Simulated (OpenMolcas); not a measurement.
Excited-state calculation of C₄H₁₄N₂Si (part 1 of 3)

C₄H₁₄N₂Si, SMILES CN(C)[SiH2]N(C)C, computed with CASSCF/ANO-XS-VDZ, DKH2 (OpenMolcas 26.06).

The geometry comes from this level: PBE0-D4/def2-TZVP.

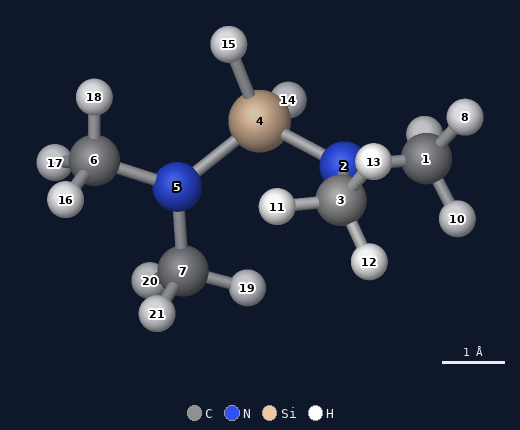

**Figure 1.** The structure (ball-and-stick view, seen at a tilt; atoms are numbered from 1 in the order of the input).

Input file:
```
>>> EXPORT MOLCAS_PRINT=2

&GATEWAY
 XBAS
 C.ANO-XS-VDZ
 N.ANO-XS-VDZ
 Si.ANO-XS-VDZ
 H.ANO-XS-VDZ
 End of Basis
 ZMAT
 C1
 N2 1 1.439207
 C3 2 1.440991 1 113.93291
 Si4 2 1.713665 1 123.61416 3 167.59028
 N5 4 1.713669 2 109.5048 1 141.39977
 C6 5 1.439211 4 123.61525 2 141.39212
 C7 5 1.440988 6 113.93327 4 -167.59315
 H8 1 1.099816 2 112.28643 3 -61.39454
 H9 1 1.091567 8 107.85189 2 121.81886
 H10 1 1.098551 9 107.95402 8 -115.63704
 H11 3 1.092023 2 110.2525 1 -177.87458
 H12 3 1.098305 11 107.66978 2 -121.19814
 H13 3 1.099785 11 108.15527 12 -115.80794
 H14 4 1.493826 2 103.37868 1 16.91437
 H15 4 1.493823 14 108.62504 9 115.17236
 H16 6 1.098557 5 110.90864 7 58.64057
 H17 6 1.099811 16 107.29481 5 122.96536
 H18 6 1.09156 16 107.95503 17 116.00313
 H19 7 1.092019 5 110.25254 6 -177.87706
 H20 7 1.099789 19 108.15497 5 122.99345
 H21 7 1.098312 19 107.66932 20 115.80842
 End of ZMAT
 RICD
 Finite

&SEWARD
 Relativistic=R02E00

&RASSCF
 FileOrb=$CurrDir/step1.ScfOrb
 Spin=1
 Nactel=4 0 0
 Inactive=31
 Ras2=5
 CIRoot=6 6 1
 OrbListing=Nothing
```

Hardware: 1 thread of AMD EPYC (Zen 3), 128 GiB of memory available, shared host.

Launched with:
```bash
export MOLCAS_MEM=1860
pymolcas step2.inp > step2.log
```

Output:
```
--- Start Module: gateway ---

                                              &GATEWAY

                       available to each process: 1.9 GB of memory, 1 thread

++    Symmetry information:
      ---------------------

                    Character Table for C1

                             E
                    a        1  x, y, xy, Rz, z, xz, Ry, yz, Rx, I
--

++    Basis set information:
      ----------------------

      Basis set label: C.ANO-XS...3S2P.

      Electronic valence basis set:
      ------------------
      Associated Effective Charge   6.000000 au
      Associated Actual Charge      6.000000 au
      Nuclear Model: Finite nucleus - Gaussian distribution
        Gaussian exponent, Xi/bohr**(-2):  6.80775E+08

      Shell  nPrim  nBasis  Cartesian Spherical Contaminant
         s       8       3        X
         p       4       2        X

      Basis set label: N.ANO-XS...3S2P.

      Electronic valence basis set:
      ------------------
      Associated Effective Charge   7.000000 au
      Associated Actual Charge      7.000000 au
      Nuclear Model: Finite nucleus - Gaussian distribution
        Gaussian exponent, Xi/bohr**(-2):  6.28656E+08

      Shell  nPrim  nBasis  Cartesian Spherical Contaminant
         s       8       3        X
         p       4       2        X

      Basis set label: C.ANO-XS...3S2P.

      Electronic valence basis set:
      ------------------
      Associated Effective Charge   6.000000 au
      Associated Actual Charge      6.000000 au
      Nuclear Model: Finite nucleus - Gaussian distribution
        Gaussian exponent, Xi/bohr**(-2):  6.80775E+08

      Shell  nPrim  nBasis  Cartesian Spherical Contaminant
         s       8       3        X
         p       4       2        X

      Basis set label: SI.ANO-XS...4S3P.

      Electronic valence basis set:
      ------------------
      Associated Effective Charge  14.000000 au
      Associated Actual Charge     14.000000 au
      Nuclear Model: Finite nucleus - Gaussian distribution
        Gaussian exponent, Xi/bohr**(-2):  4.34677E+08

      Shell  nPrim  nBasis  Cartesian Spherical Contaminant
         s      11       4        X
         p       7       3        X

      Basis set label: N.ANO-XS...3S2P.

      Electronic valence basis set:
      ------------------
      Associated Effective Charge   7.000000 au
      Associated Actual Charge      7.000000 au
      Nuclear Model: Finite nucleus - Gaussian distribution
        Gaussian exponent, Xi/bohr**(-2):  6.28656E+08

      Shell  nPrim  nBasis  Cartesian Spherical Contaminant
         s       8       3        X
         p       4       2        X

      Basis set label: C.ANO-XS...3S2P.

      Electronic valence basis set:
      ------------------
      Associated Effective Charge   6.000000 au
      Associated Actual Charge      6.000000 au
      Nuclear Model: Finite nucleus - Gaussian distribution
        Gaussian exponent, Xi/bohr**(-2):  6.80775E+08

      Shell  nPrim  nBasis  Cartesian Spherical Contaminant
         s       8       3        X
         p       4       2        X

      Basis set label: H.ANO-XS...2S.

      Electronic valence basis set:
      ------------------
      Associated Effective Charge   1.000000 au
      Associated Actual Charge      1.000000 au
      Nuclear Model: Finite nucleus - Gaussian distribution
        Gaussian exponent, Xi/bohr**(-2):  2.12482E+09

      Shell  nPrim  nBasis  Cartesian Spherical Contaminant
         s       4       2        X
--

++    Molecular structure info:
      -------------------------

                    ************************************************
                    **** Cartesian Coordinates / bohr, angstrom ****
                    ************************************************

     Center  Label                x              y              z                     x              y              z
        1      C1               0.000000       0.000000       0.000000              0.000000       0.000000       0.000000
        2      N2               0.000000       0.000000       2.719707              0.000000       0.000000       1.439207
        3      C3               2.488951       0.000000       3.824369              1.317096       0.000000       2.023769
        4      SI4             -2.633844       0.579557       4.512453             -1.393770       0.306688       2.387887
        5      N5              -2.632703      -1.370673       7.097722             -1.393166      -0.725329       3.755953
        6      C6              -3.445449      -0.590056       9.572985             -1.823253      -0.312244       5.065805
        7      C7              -2.317742      -4.062814       6.836381             -1.226496      -2.149949       3.617657
        8      H8               0.920732       1.688359      -0.788188              0.487230       0.893441      -0.417091
        9      H9              -1.932831      -0.059584      -0.718056             -1.022810      -0.031531      -0.379979
       10      H10              1.009229      -1.655949      -0.740879              0.534061      -0.876291      -0.392056
       11      H11              2.357025      -0.071802       5.882520              1.247284      -0.037996       3.112896
       12      H12              3.576847      -1.655348       3.204701              1.892786      -0.875972       1.695855
       13      H13              3.578501       1.691541       3.303917              1.893661       0.895125       1.748358
       14      H14             -4.757404       0.228696       2.685905             -2.517510       0.121021       1.421320
       15      H15             -2.832093       3.159596       5.640705             -1.498679       1.671986       2.984932
       16      H16             -2.092714      -1.201689      11.024078             -1.107416      -0.635906       5.833691
       17      H17             -5.297739      -1.383963      10.081156             -2.803443      -0.732362       5.334718
       18      H18             -3.591450       1.465428       9.665759             -1.900514       0.775471       5.114899
       19      H19             -1.633452      -4.521635       4.944359             -0.864386      -2.392746       2.616442
       20      H20             -4.094112      -5.094882       7.150504             -2.166511      -2.696096       3.783884
       21      H21             -0.929789      -4.784380       8.200443             -0.492023      -2.531785       4.339488

                    *************************************************
                    **** InterNuclear Distances / bohr, angstrom ****
                    *************************************************

     Atom centers         bohr        angstrom
    9 H9        1 C1      2.062749        1.091560
   18 H18       6 C6
   11 H11       3 C3      2.063617        1.092019
   19 H19       7 C7
   12 H12       3 C3      2.075496        1.098305
   21 H21       7 C7
   10 H10       1 C1      2.075961        1.098551
   16 H16       6 C6
   13 H13       3 C3      2.078292        1.099785
   20 H20       7 C7
    8 H8        1 C1      2.078342        1.099811
   17 H17       6 C6
    2 N2        1 C1      2.719707        1.439207
    6 C6        5 N5
    3 C3        2 N2      2.723073        1.440988
    7 C7        5 N5
   14 H14       4 SI4     2.822916        1.493823
   15 H15       4 SI4
    4 SI4       2 N2      3.238358        1.713665
    5 N5        4 SI4
   12 H12      11 H11     3.341596        1.768296
   21 H21      19 H19
   10 H10       8 H8      3.345813        1.770528
   17 H17      16 H16
    9 H9        8 H8      3.347089        1.771203
   18 H18      17 H17
   10 H10       9 H9      3.347330        1.771331
   18 H18      16 H16     3.347350        1.771341
   13 H13      12 H12     3.348360        1.771876
   21 H21      20 H20     3.348392        1.771893
   13 H13      11 H11     3.354182        1.774956
   20 H20      19 H19
   18 H18       5 N5      3.944297        2.087232
    9 H9        2 N2      3.944312        2.087240
   11 H11       2 N2      3.945128        2.087672
   19 H19       5 N5
   10 H10       2 N2      3.966909        2.099198
   16 H16       5 N5
   12 H12       2 N2      3.971049        2.101389
   21 H21       5 N5
   17 H17       5 N5      4.000434        2.116939
    8 H8        2 N2      4.000454        2.116949
   13 H13       2 N2      4.001030        2.117254
   20 H20       5 N5
   18 H18      15 H15     4.432594        2.345628
   14 H14       9 H9      4.432637        2.345650
    3 C3        1 C1      4.562968        2.414619
    7 C7        6 C6
   15 H15      14 H14     4.585612        2.426601
   12 H12      10 H10     4.707469        2.491085
   21 H21      16 H16     4.707546        2.491126
   15 H15       5 N5      4.762981        2.520461
   14 H14       2 N2      4.763018        2.520480
   20 H20      17 H17     4.879381        2.582057
   13 H13       8 H8      4.879453        2.582095
   10 H10       3 C3      5.076735        2.686492
   16 H16       7 C7      5.076759        2.686505
   12 H12       1 C1      5.079775        2.688101
   21 H21       6 C6      5.079840        2.688136
   15 H15       2 N2      5.151313        2.725957
   14 H14       5 N5      5.151355        2.725980
   20 H20       6 C6      5.155836        2.728351
   13 H13       1 C1      5.155855        2.728361
   17 H17       7 C7      5.156083        2.728481
    8 H8        3 C3      5.156117        2.728500
    7 C7        4 SI4     5.201170        2.752341
    4 SI4       3 C3      5.201190        2.752351
   19 H19       4 SI4     5.216271        2.760332
   11 H11       4 SI4     5.216333        2.760364
    4 SI4       1 C1      5.256925        2.781845
    6 C6        4 SI4     5.256964        2.781866
    5 N5        2 N2      5.289317        2.798986
   11 H11       5 N5      5.297279        2.803199
   19 H19       2 N2      5.297398        2.803262
    9 H9        4 SI4     5.315839        2.813021
   18 H18       4 SI4     5.315857        2.813030
   15 H15       6 C6      5.467991        2.893536
   14 H14       1 C1      5.468023        2.893553
--

            Nuclear Potential Energy            414.58096882 au

--- Stop Module: gateway /rc=_RC_ALL_IS_WELL_ ---

--- Start Module: seward ---

                                              &SEWARD

                       available to each process: 1.9 GB of memory, 1 thread

               SEWARD will generate:
                  Multipole Moment integrals up to order  2
                  Kinetic Energy integrals
                  Nuclear Attraction integrals (finite nuclei - Gaussian type)
                  One-Electron Hamiltonian integrals
                  Velocity integrals
                  Relativistic Douglas-Kroll-Hess integrals:
                    - Parametrization         : EXP
                    - DKH order of Hamiltonian: 2
                    - DKH order of Properties : 0
                         - multipole moment operators
                         - electric potential operators
                         - contact operators
                  Orbital angular momentum around ( -1.4030  -0.6021   4.8826 )
                  Velocity quadrupole around ( -1.4030  -0.6021   4.8826 )
                  RI decomposed two-electron repulsion integrals stored Cholesky style
                   - acCD auxiliary basis
                   - CD Threshold:   1.00E-04

                   Integrals are discarded if absolute value <: 1.00E-14
                   Integral cutoff threshold is set to       <: 1.00E-16

            Nuclear Potential Energy            414.58096882 au

      Basis set specifications :
      Symmetry species         a
      Basis functions           95

--- Stop Module: seward /rc=_RC_ALL_IS_WELL_ ---
--- Module seward spent 1 second ---

--- Start Module: rasscf ---

                                              &RASSCF

                       available to each process: 1.9 GB of memory, 1 thread

      Header of the ONEINT file:
      --------------------------

      OrdInt status: non-squared

      Cartesian coordinates in angstrom:
      -----------------------------------------------------
      No.  Label        X            Y            Z
      -----------------------------------------------------
       1   C1         0.00000000   0.00000000   0.00000000
       2   N2         0.00000000   0.00000000   1.43920700
       3   C3         1.31709617   0.00000000   2.02376900
       4   SI4       -1.39377025   0.30668815   2.38788745
       5   N5        -1.39316625  -0.72532885   3.75595251
       6   C6        -1.82325311  -0.31224403   5.06580537
       7   C7        -1.22649604  -2.14994874   3.61765704
       8   H8         0.48723035   0.89344108  -0.41709094
       9   H9        -1.02281010  -0.03153069  -0.37997872
      10   H10        0.53406098  -0.87629057  -0.39205613
      11   H11        1.24728393  -0.03799607   3.11289561
      12   H12        1.89278578  -0.87597239   1.69585481
      13   H13        1.89366096   0.89512492   1.74835754
      14   H14       -2.51750979   0.12102060   1.42131975
      15   H15       -1.49867907   1.67198618   2.98493233
      16   H16       -1.10741649  -0.63590619   5.83369092
      17   H17       -2.80344261  -0.73236171   5.33471785
      18   H18       -1.90051363   0.77547093   5.11489914
      19   H19       -0.86438578  -2.39274616   2.61644225
      20   H20       -2.16651098  -2.69609568   3.78388361
      21   H21       -0.49202291  -2.53178484   4.33948781
      -----------------------------------------------------
      Nuclear repulsion energy =  414.58096882

++    Wave function specifications:
      -----------------------------

      Number of closed shell electrons          62
      Number of electrons in active shells       4
      Max number of holes in RAS1 space          0
      Max nr of electrons in RAS3 space          0
      Number of inactive orbitals               31
      Number of active orbitals                  5
      Number of secondary orbitals              59
      Spin quantum number                      0.0
      State symmetry                             1
--

++    Orbital specifications:
      -----------------------

      Symmetry species                           1
                                                 a
      Frozen orbitals                            0
      Inactive orbitals                         31
      Active orbitals                            5
      RAS1 orbitals                              0
      RAS2 orbitals                              5
      RAS3 orbitals                              0
      Secondary orbitals                        59
      Deleted orbitals                           0
      Number of basis functions                 95
--

++    CI expansion specifications:
      ----------------------------

      Number of CSFs                            50
      Number of spin combinations               55
      Number of determinants                   100
      Number of root(s) required                 6
      Root chosen for geometry opt.              6
      CI roots used                              1     2     3     4     5     6
      weights                                0.167 0.167 0.167 0.167 0.167 0.167
      highest root included in the CI            6
      max. size of the explicit Hamiltonian     50
--

++    Optimization specifications:
      ----------------------------

      RASSCF algorithm: LK RI/DF
      Maximum number of macro iterations       200
      Maximum number of SX iterations          100
      Threshold for RASSCF energy            1.000E-08
      Threshold for max MO rotation          1.000E-01
      Threshold for max BLB element          1.000E-04
      Level shift parameter                  5.000E-01
      Make Quasi-Newton update
--

      The MO-coefficients are taken from the file:
      step1.ScfOrb
      Title: SCF orbitals

      Total molecular charge    0.00

      ************************************************************************************************************************
      *                                            Wave function control section                                             *
      ************************************************************************************************************************

                                         RASSCF iterations: Energy and convergence statistics
                                         ----------------------------------------------------
```

The OpenMolcas run behind this (21 atoms in its input) took 15 s (wall time) on one thread of AMD EPYC 7R43 (Zen 3). The machine was shared with other jobs.
